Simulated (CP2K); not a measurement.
# C2HF3 (SMILES FC=C(F)F): GFN2-xTB

What is the vertical ionisation energy of C2HF3 at GFN2-xTB? 

The results are computed with CP2K 2026.2.

2 further runs of the same task are left out: 1 that didn't finish, 1 set aside as unsound or not needed.

## Step 1: Starting point

The species is C2HF3 (6 atoms), meant as a singlet with charge 0. SMILES: `FC=C(F)F`. The shape is that of a PBE0-D4/def2-TZVP optimisation.

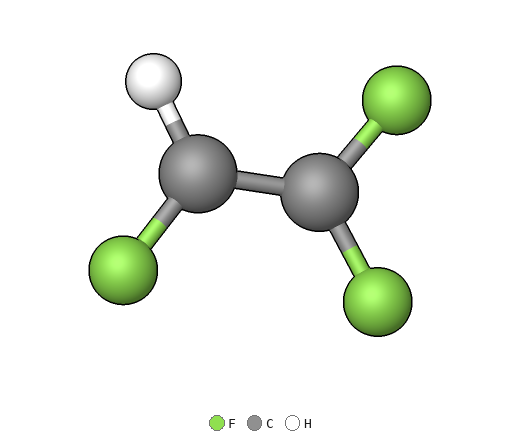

Viewed from a chosen angle; fluorine green, carbon grey, hydrogen white.

## Step 2: The energy at GFN2-xTB

Input file molecule.xyz:

```xyz
6

F     -0.886000    -0.775600     1.311900
C     -0.353300     0.181600     0.553600
C      0.342700    -0.121300    -0.526600
F      0.577800    -1.334100    -0.955300
F      0.885500     0.787000    -1.303100
H     -0.524600     1.198400     0.873400
```

Input file mol.inp:

```
&GLOBAL
 PROJECT mol
 RUN_TYPE ENERGY
 PRINT_LEVEL MEDIUM
&END

&FORCE_EVAL
 METHOD Quickstep
 &DFT
  # Quickstep
  &QS
   METHOD XTB
   EPS_DEFAULT 1.0E-10
   &XTB
    GFN_TYPE TBLITE
    &TBLITE
     METHOD GFN2
    &END
    CHECK_ATOMIC_CHARGES F
   &END
  &END
  # no periodic images
  &POISSON
   PERIODIC NONE
   POISSON_SOLVER ANALYTIC
  &END
  # self-consistent field
  &SCF
   SCF_GUESS ATOMIC
   EPS_SCF 1.0E-06
   MAX_SCF 150
   ADDED_MOS 2
   &DIAGONALIZATION
    ALGORITHM STANDARD
   &END
   &MIXING
    METHOD DIRECT_P_MIXING
    ALPHA 0.4
   &END
   &SMEAR ON
    METHOD FERMI_DIRAC
    ELECTRONIC_TEMPERATURE [K] 300
   &END
  &END
  &PRINT
   &MOMENTS
    PERIODIC F
    REFERENCE COM
    MAX_MOMENT 1
   &END
   &MO ON
    ENERGIES T
    OCCUPATION_NUMBERS T
    NDIGITS 6
    &EACH
     QS_SCF 0
    &END
    ADD_LAST NUMERIC
   &END
   &HIRSHFELD OFF
   &END
  &END
 &END
 # atoms, cell and kinds
 &SUBSYS
  &CELL
   ABC 11.8 12.5 12.6
   PERIODIC NONE
  &END
  &TOPOLOGY
   COORD_FILE_NAME molecule.xyz
   COORD_FILE_FORMAT XYZ
   &CENTER_COORDINATES
   &END
  &END
 &END
&END
```

Run with:

```
OMP_NUM_THREADS=1 cp2k.psmp -i mol.inp > mol.out 2>&1
```

The program printed:

```text
CP2K| version string:                                       CP2K version 2026.2
 CP2K| Input file name                                                   mol.inp

 GLOBAL| Basis set file name                                           BASIS_SET
 GLOBAL| Potential file name                                           POTENTIAL
 GLOBAL| Coordinate file name                                       molecule.xyz
 GLOBAL| Method name                                                        CP2K
 GLOBAL| Project name                                                        mol
 GLOBAL| Run type                                                         ENERGY
 GLOBAL| FFT library                                                       FFTW3
 GLOBAL| Diagonalization library                                       ScaLAPACK
 GLOBAL| Global print level                                               MEDIUM
 GLOBAL| Total number of message passing processes                             1
 GLOBAL| Number of threads for this process                                    1
 GLOBAL| CPU model name                          Intel(R) Xeon(R) Platinum 8488C

 CELL| Volume [angstrom^3]:                                          1858.500000
 CELL| Vector a [angstrom]:      11.800     0.000     0.000   |a| =    11.800000
 CELL| Vector b [angstrom]:       0.000    12.500     0.000   |b| =    12.500000
 CELL| Vector c [angstrom]:       0.000     0.000    12.600   |c| =    12.600000
 CELL| Angle (b,c), alpha [degree]:                                    90.000000
 CELL| Angle (a,c), beta  [degree]:                                    90.000000
 CELL| Angle (a,b), gamma [degree]:                                    90.000000
 CELL| Numerically orthorhombic:                                             YES
 CELL| Periodicity                                                          NONE

 GENERATE|  Preliminary Number of Bonds generated:                             0
 GENERATE|  Achieved consistency in connectivity generation.

                  #####   #####        #     #   #     #       #
                 #     # #     #      #    ##### #     #   # #####  ####
                 #     # #           #       #   ###   #       #   #    #
                 #     #  #####     #        #   #  #  #   #   #   ######
                 #   # #       #   #         #   #   # #   #   #   #
                 #    #  #     #  #          #   #  #  # # #   #    #   #
                  #### #  #####  #           #   ###   ##  #   #     ###

                                   GFN2-xTB
                                 Version 0.0
                            Johann V. Pototschnig

 xTB| Parameter file                                             xTB1_parameters
 xTB| Basis expansion STO-NG                                                   6
 xTB| Basis expansion STO-NG for Hydrogen                                      4
 xTB| Repulsive pair potential accuracy                               0.1000E-09
 xTB| Repulsive enhancement factor                                      0.000000
 xTB| Halogen interaction potential                                            T
 xTB| Halogen interaction potential cutoff radius                         20.000
 xTB| Nonbonded interactions                                                   F
 xTB| vdW potential type:                                              DFTD3(BJ)
 xTB| D3 Dispersion: Parameter                                         dftd3.dat
 xTB| Huckel constants ks kp kd                        1.850     2.250     2.000
 xTB| Huckel constants ksp k2sh                                  2.080     2.850
 xTB| Mataga-Nishimoto exponent                                            2.000
 xTB| Repulsion potential exponent                                         1.500
 xTB| Coordination number scaling kcn(s) kcn(p) kc     0.006    -0.003    -0.005
 xTB| Electronegativity scaling                                           -0.007
 xTB| Halogen potential scaling kxr kx2                          1.300     0.440
 xTB| SCC mixer:                                                       AUTO
 xTB| tblite accuracy:                                                 1.000E+00
 xTB| tblite SCC mixer damping:                                            0.400
 xTB| tblite SCC mixer iterations:                                           250
 xTB| tblite SCC mixer memory:                                               250
 xTB| tblite SCC mixer solver:                                         GVD
 xTB| tblite SCC mixer omega0:                                         1.000E-02
 xTB| tblite SCC mixer min weight:                                     1.000E+00
 xTB| tblite SCC mixer max weight:                                     1.000E+05
 xTB| tblite SCC mixer weight factor:                                  1.000E-02

 ATOMIC KIND INFORMATION

  1. Atomic kind: F                                     Number of atoms:       3

     Orbital Basis Set                                                 F _STO-4G

       Number of orbital shell sets:                                           2
       Number of orbital shells:                                               2
       Number of primitive Cartesian functions:                                8
       Number of Cartesian basis functions:                                    4
       Number of spherical basis functions:                                    4
       Norm type:                                                              3

     AE Potential information for                                       Fluorine
       Gaussian exponent of the core charge distribution:               3.858025
       Electronic configuration (s p d ...):                       2   5   0   0

  2. Atomic kind: C                                     Number of atoms:       2

     Orbital Basis Set                                                 C _STO-4G

       Number of orbital shell sets:                                           2
       Number of orbital shells:                                               2
       Number of primitive Cartesian functions:                                8
       Number of Cartesian basis functions:                                    4
       Number of spherical basis functions:                                    4
       Norm type:                                                              3

     AE Potential information for                                         Carbon
       Gaussian exponent of the core charge distribution:               3.373250
       Electronic configuration (s p d ...):                       2   2   0   0

  3. Atomic kind: H                                     Number of atoms:       1

     Orbital Basis Set                                                 H _STO-3G

       Number of orbital shell sets:                                           1
       Number of orbital shells:                                               1
       Number of primitive Cartesian functions:                                3
       Number of Cartesian basis functions:                                    1
       Number of spherical basis functions:                                    1
       Norm type:                                                              3

     AE Potential information for                                       Hydrogen
       Gaussian exponent of the core charge distribution:              12.500000
       Electronic configuration (s p d ...):                       1   0   0   0

 MOLECULE KIND INFORMATION

 All atoms are their own molecule, skipping detailed information

 TOTAL NUMBERS AND MAXIMUM NUMBERS

  Total number of            - Atomic kinds:                                   3
                             - Atoms:                                          6
                             - Shell sets:                                    11
                             - Shells:                                        11
                             - Primitive Cartesian functions:                 43
                             - Cartesian basis functions:                     21
                             - Spherical basis functions:                     21

  Maximum angular momentum of the orbital basis functions:                     1

 MODULE QUICKSTEP: ATOMIC COORDINATES IN ANGSTROM

   Atom Kind Element         X             Y             Z       Z(eff)     Mass
      1    1 F     9      5.014250      5.542250      7.607500   7.0000  18.9984
      2    2 C     6      5.546950      6.499450      6.849200   4.0000  12.0107
      3    2 C     6      6.242950      6.196550      5.769000   4.0000  12.0107
      4    1 F     9      6.478050      4.983750      5.340300   7.0000  18.9984
      5    1 F     9      6.785750      7.104850      4.992500   7.0000  18.9984
      6    3 H     1      5.375650      7.516250      7.169000   1.0000   1.0079

 SCF PARAMETERS         Density guess:                                    ATOMIC
                        --------------------------------------------------------
                        max_scf:                                             150
                        max_scf_history:                                       0
                        max_diis:                                              4
                        --------------------------------------------------------
                        eps_scf:                                        1.00E-06
                        eps_scf_history:                                0.00E+00
                        eps_diis:                                       1.00E-01
                        eps_eigval:                                     1.00E-05
                        --------------------------------------------------------
                        level_shift [a.u.]:                             0.000000
                        added MOs                                         6    0
                        --------------------------------------------------------
                        Mixing method:                           DIRECT_P_MIXING
                        --------------------------------------------------------
                        Smear method:                                FERMI_DIRAC
                        Electronic temperature [K]:                        300.0
                        Electronic temperature [a.u.]:                  9.50E-04
                        Accuracy threshold:                             1.00E-10
                        --------------------------------------------------------
                        No outer SCF

 PW_GRID| Information for grid number                                          1
 PW_GRID| Cutoff [a.u.]                                                      1.0
 PW_GRID| spherical cutoff:                                                   NO
 PW_GRID|   Bounds   1             -6       5                Points:          12
 PW_GRID|   Bounds   2             -6       5                Points:          12
 PW_GRID|   Bounds   3             -6       5                Points:          12
 PW_GRID| Volume element (a.u.^3)   7.258         Volume (a.u.^3)     12541.7798
 PW_GRID| Grid span                                                    FULLSPACE

 POISSON| Solver                                                        ANALYTIC
 POISSON| Periodicity                                                       NONE

 Extrapolation method: initial_guess

 Number of electrons:                                                         30
 Number of occupied orbitals:                                                 15
 Number of molecular orbitals:                                                21

 Number of orbital functions:                                                 21
 Number of independent orbital functions:                                     21

 SCF WAVEFUNCTION OPTIMIZATION

  Step     Update method      Time    Convergence         Total energy    Change
  ------------------------------------------------------------------------------
     1 TBLite/Diag 0.40E+00    0.0     0.75794971       -18.4175275011 -1.84E+01
     2 TBLite/Diag 0.40E+00    0.0     0.88708697       -18.8244701950 -4.07E-01
     3 TBLite/Diag 0.40E+00    0.0     0.35534904       -18.9367905207 -1.12E-01
     4 TBLite/Diag 0.40E+00    0.0     0.06881946       -18.9426637124 -5.87E-03
     5 TBLite/Diag 0.40E+00    0.0     0.01703436       -18.9427586768 -9.50E-05
     6 TBLite/Diag 0.40E+00    0.0     0.01321890       -18.9428309068 -7.22E-05
     7 TBLite/Diag 0.40E+00    0.0     0.00399401       -18.9428526095 -2.17E-05
     8 TBLite/Diag 0.40E+00    0.0     0.00026183       -18.9428526409 -3.15E-08
     9 TBLite/Diag 0.40E+00    0.0     0.00013891       -18.9428526700 -2.91E-08
    10 TBLite/Diag 0.40E+00    0.0     0.00000706       -18.9428526702 -2.32E-10
    11 TBLite/Diag 0.40E+00    0.0     0.00000743       -18.9428526703 -4.34E-11
    12 TBLite/Diag 0.40E+00    0.0     0.00000171       -18.9428526703 -2.73E-12
    13 TBLite/Diag 0.40E+00    0.0     0.00000009       -18.9428526703 -1.78E-14

  *** SCF run converged in    13 steps ***

  Core Hamiltonian energy:                                    -19.06776056780241
  Repulsive potential energy:                                   0.10956007383327
  Electrostatic energy:                                         0.01743522715539
  Self-consistent dispersion energy:                           -0.00208754184706
  Non-self consistent dispersion energy:                        0.00000013837355
  Correction for halogen bonding:                               0.00000000000000
  Electronic entropic energy:                                  -0.00000000000000
  Fermi energy:                                                -0.29359920022150

  Total energy:                                               -18.94285267028727
  Total energy (extrapolated to T->0):                        -18.94285267028727

 MULLIKEN POPULATION ANALYSIS

  # Atom   Element   Kind        Atomic population                    Net charge
       1     F          1                 7.173229                     -0.173229
       4     F          1                 7.152469                     -0.152469
       5     F          1                 7.170140                     -0.170140
       2     C          2                 3.921484                      0.078516
       3     C          2                 3.684406                      0.315594
       6     H          3                 0.898273                      0.101727
 # Total charge                          30.000000                     -0.000000

 TB_DIPOLE| Dipole type                                             non-periodic
 TB_DIPOLE| Ref. Point [Bohr]      11.38742315      11.40458053      11.51043379
 TB_DIPOLE| Moment [a.u.]          -0.11003209       0.57022887       0.20074046
 TB_DIPOLE| Moment [Debye]         -0.27967365       1.44937707       0.51023131
 TB_DIPOLE| Derivative [a.u.]       0.00000000       0.00000000       0.00000000

 MO| EIGENVALUES AND OCCUPATION NUMBERS
 MO|
 MO|  Index      Eigenvalue [a.u.]        Eigenvalue [eV]             Occupation
 MO|      1              -0.888283             -24.171397               2.000000
 MO|      2              -0.879891             -23.943045               2.000000
 MO|      3              -0.858652             -23.365104               2.000000
 MO|      4              -0.713767             -19.422587               2.000000
 MO|      5              -0.649624             -17.677176               2.000000
 MO|      6              -0.626787             -17.055746               2.000000
 MO|      7              -0.618337             -16.825812               2.000000
 MO|      8              -0.610034             -16.599871               2.000000
 MO|      9              -0.579772             -15.776410               2.000000
 MO|     10              -0.560708             -15.257641               2.000000
 MO|     11              -0.555617             -15.119111               2.000000
 MO|     12              -0.550419             -14.977653               2.000000
 MO|     13              -0.546228             -14.863627               2.000000
 MO|     14              -0.505531             -13.756187               2.000000
 MO|     15              -0.449742             -12.238105               2.000000
 MO|     16              -0.260673              -7.093278               0.000000
 MO|     17              -0.006717              -0.182770               0.000000
 MO|     18               0.038814               1.056176               0.000000
 MO|     19               0.144619               3.935286               0.000000
 MO|     20               0.358568               9.757132               0.000000
 MO|     21               0.562295              15.300835               0.000000
 MO| Sum:                                                              30.000000
 MO| E(Fermi):           -0.293599 a.u.         -7.989241 eV
 MO| Band gap:            0.189069 a.u.          5.144827 eV

 ENERGY| Total FORCE_EVAL ( QS ) energy [hartree]            -18.942852670287269

 MEMORY| Estimated peak process memory [MiB]                                 189

 -------------------------------------------------------------------------------
 ----                             MULTIGRID INFO                            ----
 -------------------------------------------------------------------------------
 total grid count     :           380              cutoff [a.u.]            1.00

 -------------------------------------------------------------------------------
 -                                                                             -
 -                                T I M I N G                                  -
 -                                                                             -
 -------------------------------------------------------------------------------
 SUBROUTINE                       CALLS  ASD         SELF TIME        TOTAL TIME
                                MAXIMUM       AVERAGE  MAXIMUM  AVERAGE  MAXIMUM
 CP2K                                 1  1.0    0.003    0.003    0.027    0.027
 qs_energies                          1  2.0    0.000    0.000    0.019    0.019
 scf_env_do_scf                       1  3.0    0.000    0.000    0.016    0.016
 scf_env_do_scf_inner_loop           13  4.0    0.001    0.001    0.016    0.016
 qs_scf_new_mos                      13  5.0    0.000    0.000    0.012    0.012
 calculate_dm_sparse                 14  6.0    0.000    0.000    0.007    0.007
 cp_dbcsr_plus_fm_fm_t               14  7.0    0.000    0.000    0.007    0.007
 dbcsr_multiply_generic              14  8.0    0.000    0.000    0.005    0.005
 copy_dbcsr_to_fm                    27  6.4    0.000    0.000    0.003    0.003
 make_m2s                            28  9.0    0.000    0.000    0.003    0.003
 qs_init_subsys                       1  2.0    0.001    0.001    0.003    0.003
 dbcsr_complete_redistribute         55  8.2    0.001    0.001    0.003    0.003
 eigensolver                         14  6.0    0.000    0.000    0.003    0.003
 qs_diis_b_step                      12  6.0    0.000    0.000    0.002    0.002
 cp_fm_syevd                         14  7.0    0.000    0.000    0.002    0.002
 -------------------------------------------------------------------------------

 -------------------------------------------------------------------------------
```

Run time: 0.93 s. Hardware: 1 thread of Intel Xeon Platinum 8488C (Sapphire Rapids), shared host; peak memory 0.19 GiB.

[end of part 1 of 2]
